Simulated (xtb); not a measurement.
**CH6GeN2 (SMILES [H]/N=[CH]/[GeH2][NH2]) at GFN2-xTB**

What is the vertical singlet–triplet gap of CH6GeN2 at GFN2-xTB? 

The calculation is run with xtb 6.7.1.

11 further runs of the same task are left out: 11 set aside as unsound or not needed.

### Step 1. Starting point

CH6GeN2 has 10 atoms, charge 0, and is taken as a singlet. As SMILES, `[H]/N=[CH]/[GeH2][NH2]`. The shape comes from GFN2-xTB, which is rough for such elements, and wasn't checked as a minimum. This is one conformer, not always the lowest.

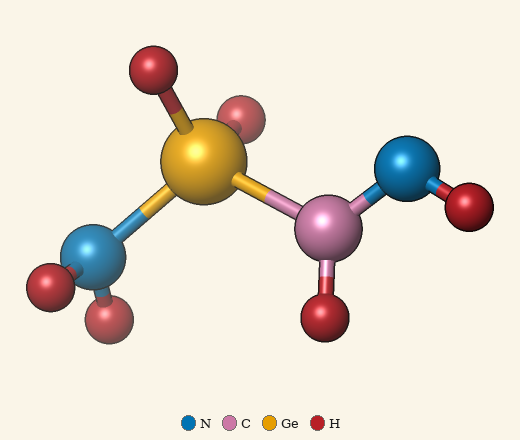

The structure, seen from a chosen angle (nitrogen blue, carbon pink, germanium amber, hydrogen red).

### Step 2. Energy and forces at GFN2-xTB

The input, .CHRG:

```
0
```

The input, .UHF:

```
0
```

The input, geom.xyz:

```xyz
10

N     -0.988280     2.096010     0.254710
C     -0.549340     1.084880    -0.343900
Ge     0.196410    -0.417410     0.721400
N      0.880290    -1.757740    -0.291600
H     -1.362310     2.840620    -0.338080
H     -0.555930     0.987610    -1.444730
H     -0.867400    -1.050540     1.560640
H      1.317570     0.054430     1.590250
H      0.233150    -2.288800    -0.857350
H      1.695840    -1.549060    -0.851340
```

The run is started by

```console
$ xtb --grad --gfn2 -- geom.xyz | tee xtb.out
```

Standard output:

```text
* xtb version 6.7.1
[...]
          :  # basis functions                  28          :
[...]
          :  # electrons                        24          :
[...]
          :  Hamiltonian                  GFN2-xTB          :
[...]
          :  net charge                          0          :
          :  unpaired electrons                  0          :
[...]
   *** convergence criteria satisfied after 13 iterations ***
[...]
         ::                     SUMMARY                     ::
         :::::::::::::::::::::::::::::::::::::::::::::::::::::
         :: total energy             -12.906140476849 Eh    ::
         :: gradient norm              0.000814484550 Eh/a0 ::
         :: HOMO-LUMO gap              2.914857177124 eV    ::
         ::.................................................::
         :: SCC energy               -13.049196491442 Eh    ::
         :: -> isotropic ES            0.016685829099 Eh    ::
         :: -> anisotropic ES          0.003484770501 Eh    ::
         :: -> anisotropic XC          0.014052821175 Eh    ::
         :: -> dispersion             -0.004887405059 Eh    ::
         :: repulsion energy           0.143056014594 Eh    ::
         :: add. restraining           0.000000000000 Eh    ::
         :: total charge              -0.000000000000 e     ::
         :::::::::::::::::::::::::::::::::::::::::::::::::::::
[...]
        12        2.0000           -0.3665485              -9.9743 (HOMO)
        13                         -0.2594295              -7.0594 (LUMO)
[...]
     #   Z          covCN         q      C6AA      α(0)
     1   7 N        1.797    -0.278    28.049     7.845
     2   6 C        2.717     0.044    26.988     8.504
     3  32 Ge       3.623     0.155   169.097    23.369
     4   7 N        2.553    -0.369    29.535     8.071
     5   1 H        0.860     0.139     1.477     1.904
     6   1 H        0.922    -0.002     3.089     2.748
     7   1 H        0.939    -0.007     3.186     2.791
     8   1 H        0.939    -0.005     3.145     2.772
     9   1 H        0.861     0.162     1.325     1.803
    10   1 H        0.861     0.161     1.328     1.805
[...]
     #   Z sym  total        # sym  WBO       # sym  WBO       # sym  WBO
 ---------------------------------------------------------------------------
     1   7 N    3.071 --     2 C    2.003     5 H    0.946
     2   6 C    3.927 --     1 N    2.003     6 H    0.941     3 Ge   0.815
     3  32 Ge   3.776 --     4 N    1.139     8 H    0.839     7 H    0.838
                             2 C    0.815
     4   7 N    3.189 --     3 Ge   1.139    10 H    0.947     9 H    0.946
     5   1 H    0.981 --     1 N    0.946
     6   1 H    1.000 --     2 C    0.941
     7   1 H    1.000 --     3 Ge   0.838
     8   1 H    1.000 --     3 Ge   0.839
     9   1 H    0.974 --     4 N    0.946
    10   1 H    0.974 --     4 N    0.947
 ---------------------------------------------------------------------------
[...]
molecular dipole:
                 x           y           z       tot (Debye)
 q only:        0.149      -0.322      -0.390
   full:        0.014      -0.093      -1.199       3.058
molecular quadrupole (traceless):
[...]
          | TOTAL ENERGY              -12.906140476849 Eh   |
          | GRADIENT NORM               0.000814484550 Eh/α |
          | HOMO-LUMO GAP               2.914857177124 eV   |
           -------------------------------------------------
[...]
```

Standard error:

```text
normal termination of xtb
```

Wall time 0.029 s (1 thread of Intel Xeon Platinum 8488C (Sapphire Rapids), shared host).

### Step 3. The triplet at the same level

The input, struc.xyz:

```xyz
10

N     -0.98828     2.09601     0.25471
C     -0.54934     1.08488    -0.34390
Ge     0.19641    -0.41741     0.72140
N      0.88029    -1.75774    -0.29160
H     -1.36231     2.84062    -0.33808
H     -0.55593     0.98761    -1.44473
H     -0.86740    -1.05054     1.56064
H      1.31757     0.05443     1.59025
H      0.23315    -2.28880    -0.85735
H      1.69584    -1.54906    -0.85134
```

The run is started by

```console
$ xtb struc.xyz --gfn2 -u 2 --grad > xtb.out
```

Standard output, cut to the lines that bear on the results:

```text
* xtb version 6.7.1
[...]
          :  # basis functions                  28          :
[...]
          :  # electrons                        24          :
[...]
          :  Hamiltonian                  GFN2-xTB          :
[...]
          :  net charge                          0          :
          :  unpaired electrons                  2          :
[...]
   *** convergence criteria satisfied after 14 iterations ***
[...]
         ::                     SUMMARY                     ::
         :::::::::::::::::::::::::::::::::::::::::::::::::::::
         :: total energy             -12.782782056241 Eh    ::
         :: gradient norm              0.140601454271 Eh/a0 ::
         :: HOMO-LUMO gap              3.370574841817 eV    ::
         ::.................................................::
         :: SCC energy               -12.925838070835 Eh    ::
         :: -> isotropic ES            0.016838229922 Eh    ::
         :: -> anisotropic ES          0.005501389260 Eh    ::
         :: -> anisotropic XC          0.006635350891 Eh    ::
         :: -> dispersion             -0.004844831547 Eh    ::
         :: repulsion energy           0.143056014594 Eh    ::
         :: add. restraining           0.000000000000 Eh    ::
         :: total charge              -0.000000000000 e     ::
         :::::::::::::::::::::::::::::::::::::::::::::::::::::
[...]
        13        1.0000           -0.2239019              -6.0927 (HOMO)
        14                         -0.1000356              -2.7221 (LUMO)
[...]
molecular dipole:
                 x           y           z       tot (Debye)
 q only:        0.155      -0.342      -0.546
   full:        0.150      -0.354      -1.055       2.853
molecular quadrupole (traceless):
[...]
          | TOTAL ENERGY              -12.782782056241 Eh   |
          | GRADIENT NORM               0.140601454271 Eh/α |
          | HOMO-LUMO GAP               3.370574841817 eV   |
           -------------------------------------------------
[...]
```

Standard error:

```text
normal termination of xtb
```

Wall time 0.029 s (1 thread of Intel Xeon Platinum 8488C (Sapphire Rapids), shared host).

### Step 4. Outcome

Level: GFN2-xTB.

| quantity | value |
| --- | --- |
| singlet: total energy | -12.90614 Eh |
| singlet: dipole moment | 3.06 D |
| singlet: HOMO energy | -9.97 eV |
| singlet: LUMO energy | -7.06 eV |
| singlet: HOMO–LUMO gap | 2.91 eV |
| singlet: dispersion energy | -12.83 kJ/mol |
| singlet: largest force on an atom | 0.027 eV/Å |
| singlet: mean polarisability (D4 model) | 61.6 bohr³ |
| triplet: total energy | -12.78278 Eh |
| triplet: dipole moment | 2.85 D |
| triplet: HOMO energy (partly filled) | -6.09 eV |
| triplet: LUMO energy | -2.72 eV |
| triplet: dispersion energy | -12.72 kJ/mol |
| triplet: largest force on an atom | 5.230 eV/Å |
| triplet: mean polarisability (D4 model) | 61.5 bohr³ |
| vertical energy of the triplet above the singlet | 3.357 eV |

What this shows: The method runs without spin polarisation, so open shells lack the exchange term that lowers high spin: such gaps come out too high and can have the wrong sign. At this shape the triplet lies 3.36 eV (77 kcal/mol) above the singlet. Mulliken charges (triplet) run from -0.35 on N4 to +0.16 on Ge3.
